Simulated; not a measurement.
# C3H3NO: ladder of methods at one geometry, by script

How do the methods compare on C3H3NO, in result and in cost? The task is a ladder of methods at one geometry, for C3H3NO.

Computed with the Python package of the program. The levels of theory stand in the script.

## 1. The structure

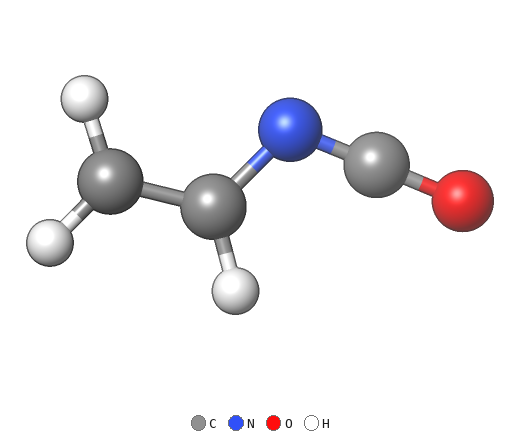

The structure that the script starts from, seen from a chosen angle (carbon grey, nitrogen blue, oxygen red, hydrogen white).

The script holds or builds the structure itself.

## 2. The code

File methods_c3h3no.py:

```python
from pathlib import Path

import dft as az
import numpy as np

GEOMETRY = '''
C    -1.44690    0.23190   -0.24640
C    -0.21210   -0.05800    0.17750
N     0.88640    0.18310   -0.60430
C     1.89470   -0.12660   -0.08850
O     2.89900   -0.44030    0.43720
H    -1.61530    0.66830   -1.22590
H    -2.31200    0.03810    0.37820
H    -0.09390   -0.49650    1.17200
'''

molecule = az.Crystal.molecule()
for line in GEOMETRY.strip().splitlines():
    symbol, *xyz = line.split()
    molecule = molecule.atom(symbol, [float(v) for v in xyz])

base = molecule.calculation().basis(gaussian='def2-SVP')

print('functional    E (Ha)        dipole (D)   HOMO (eV)  LUMO (eV)')
for name in ['pbe', 'pbe0', 'cam_b3lyp', 'revpbe']:
    report = base.functional(name).forces().orbitals().run(runs_dir='runs').report
    lines = Path(report['orbitals_path']).read_text().splitlines()
    field_of = lambda key: [line.split('=')[1].strip() for line in lines if line.startswith(key)]
    orbitals = [(27.211386 * float(e), s, float(n)) for e, s, n in zip(field_of('Ene='), field_of('Spin='), field_of('Occup='))]
    homo = max(e for e, _, n in orbitals if n > 0.5)
    lumo = min(e for e, _, n in orbitals if n < 0.5)
    dipole = 4.803205 * np.linalg.norm(report['charge_distribution']['dipole_moment_e_ang'])
    print(f'{name:10s} {report["free_energy_ev"] / 27.211386246:14.6f} {dipole:9.3f} {homo:11.3f} {lumo:10.3f}')
```

## 3. What the engine is handed

The package turns the script's settings into the engine's input (first run):

```yaml
crystal:
  periodic: [false, false, false]
  atoms:
    - { symbol: C, position_ang: [-1.4469, 0.2319, -0.2464] }
    - { symbol: C, position_ang: [-0.2121, -0.058, 0.1775] }
    - { symbol: "N", position_ang: [0.8864, 0.1831, -0.6043] }
    - { symbol: C, position_ang: [1.8947, -0.1266, -0.0885] }
    - { symbol: O, position_ang: [2.899, -0.4403, 0.4372] }
    - { symbol: H, position_ang: [-1.6153, 0.6683, -1.2259] }
    - { symbol: H, position_ang: [-2.312, 0.0381, 0.3782] }
    - { symbol: H, position_ang: [-0.0939, -0.4965, 1.172] }
basis:
  gaussian:
    orbitals: def2-SVP
hamiltonian:
  xc: pbe
output:
  orbitals: {}
  forces: true
```

## 4. Launch

Launch:

```sh
> python methods_c3h3no.py
```

What it wrote:

```text
functional    E (Ha)        dipole (D)   HOMO (eV)  LUMO (eV)
pbe           -245.593592     1.162      -5.990     -1.101
pbe0          -245.595392     1.376      -7.176     -0.144
cam_b3lyp     -245.758227     1.393      -8.409      1.072
revpbe        -245.815608     1.143      -5.931     -1.021
```

Run time: 9.6 s. Hardware: 1 thread of Arm Neoverse V2, shared host; peak memory 0.23 GiB.

## 5. Inputs of later runs

The engine's inputs for the other runs:

Run 2, against run 1:

```diff
@@ -16 +16 @@
-  xc: pbe
+  xc: pbe0
```

Run 3, against run 1:

```diff
@@ -16 +16 @@
-  xc: pbe
+  xc: cam_b3lyp
```

Run 4, against run 1:

```diff
@@ -16 +16 @@
-  xc: pbe
+  xc: revpbe
```

Lines on the test bed's own set-up are left out of the output.

## 6. The runs side by side

The 4 runs, in the order started:

```csv
run,functional,energy (eV),SCF cycles,CPU time (s)
1,pbe,-6682.9421,19,2
2,pbe0,-6682.9911,17,2.4
3,cam_b3lyp,-6687.4220,18,2.8
4,revpbe,-6688.9835,19,1.9
```

Totals under unlike functionals or potentials can't be compared directly.

The fields below are those of run 1.

## 7. The molecule's orbitals and density

Orbitals, density, ELF and potential are computed afterwards from the orbital file.

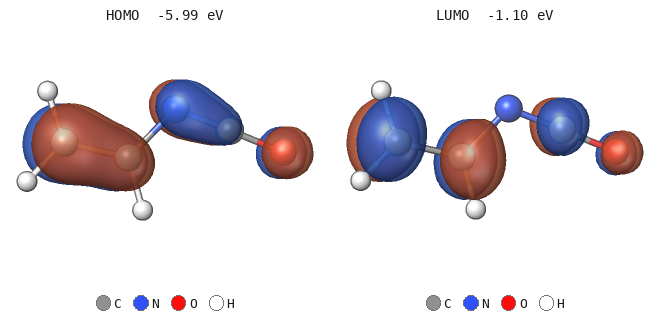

Frontier orbitals at PBE/def2-SVP; each surface holds 70 % of the orbital's density, blue and red mark the sign.

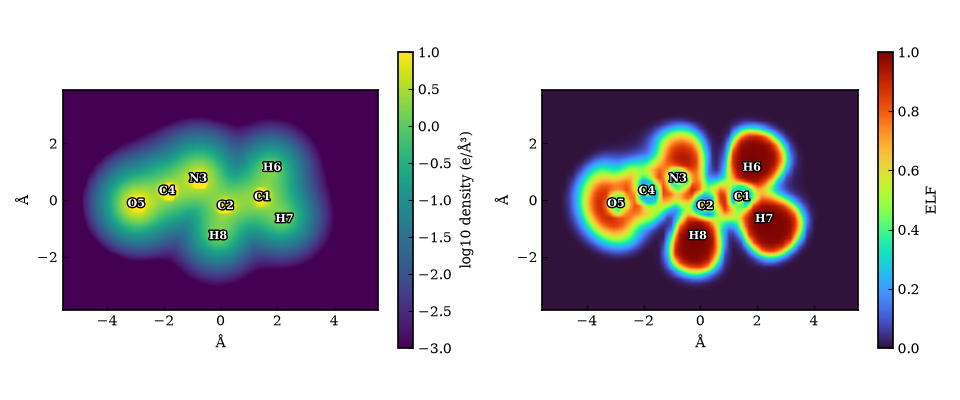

Density (left) and ELF (right) in a plane through or near 8 of the atoms.

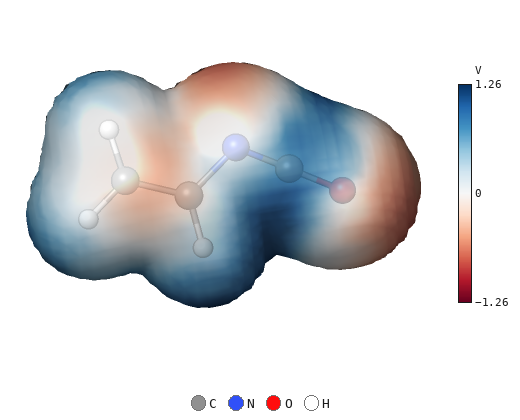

The potential that a unit positive charge feels on the 0.002 e/bohr³ surface, from -0.74 V near O5 to 1.26 V near H8.

## 8. Summary of results

```
                                      quantity    value
                                 runs compared        4
HOMO-LUMO gap of the mean field (PBE/def2-SVP)  4.89 eV
```

What this shows: All 4 runs converged, in 17 to 19 cycles. What to keep in mind:
- The geometry is a force-field or estimated start, not a minimum of this method, and the basis set is short of its limit. A lower total doesn't mark the better method: functionals have no common bound, and MP2 and coupled cluster aren't variational.
- Levels such as HOMO and LUMO are orbital energies: with these approximate functionals they aren't the ionisation energy and electron affinity, and their gap isn't the fundamental gap.
